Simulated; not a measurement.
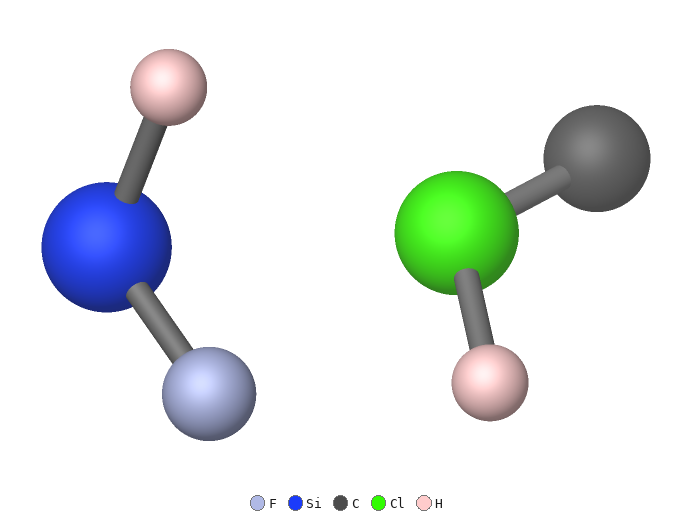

Computed geometry: PBE-D4/def2-SVP optimisation. No frequency run is at hand to confirm it as a minimum. Properties computed with RKS PBE-D4/def2-SVP.

What does the calculation give?

The species is CH2ClFSi.
- dipole moment: 1.09 D

Timing: the run behind this (6 atoms in its input) needed 25 s (wall time) on 2 threads of Arm Neoverse V2. The host was shared, so the time is rough. The program was a development build.
